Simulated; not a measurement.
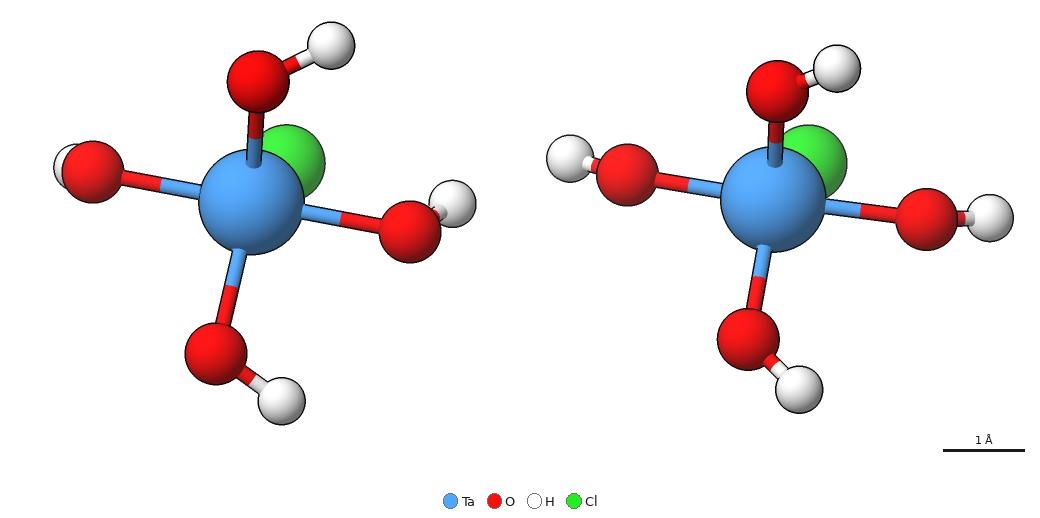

Two geometries of TaH₄O₄Cl, drawn at one scale. One is the start of a relaxation, the other its converged end. A ball-and-stick model, seen at a tilt.

Theory: RHF/def2-SVP. Settings: no spin polarisation; force threshold 0.02 eV/Å; at most 40 steps.

Question: Which geometry has the lower energy?

Answer: The right one is the relaxed one. The run prepares the start of a later molecular dynamics calculation, from a guessed geometry. The atom that moves furthest after the best rigid fit is an H atom (0.54 Å). Largest moves by element: H 0.54 Å, O 0.35 Å, Ta 0.13 Å, Cl 0.07 Å. Among the contacts that change: O–Ta 2.020 → 1.882 Å, O–Ta 2.020 → 1.919 Å, H–O 1.010 → 0.941 Å, Cl–Ta 2.470 → 2.415 Å. Among the angles between lasting bonds that change: Ta–O–H 109.5° → 154.2°, Ta–O–H 109.5° → 142.4°, Ta–O–H 109.5° → 128.6°. Among other motions, groups turn about O–Ta by about 35°, O–Ta by about 25°. Over 8 accepted moves (9 points after the start) the energy falls by 189.1 kJ/mol. The largest force component goes from 3.5 to 0.0052 eV/Å. The line search rejected the trial step at point 6 of the run, counted from 0.

Limits of the set-up: Hartree-Fock leaves out electron correlation.

Timing: a run of the calculation behind this (10 atoms in its input) needed 28 s (wall time) on 2 threads of Arm Neoverse V1, with a peak memory of 0.3 GiB. The command was `dft run input.yaml --threads 2 --pin off --max-ram 3072MiB --backend cpu --events-out ev --progress --plain --runs-dir out`. The host was shared, and the program was a development build.
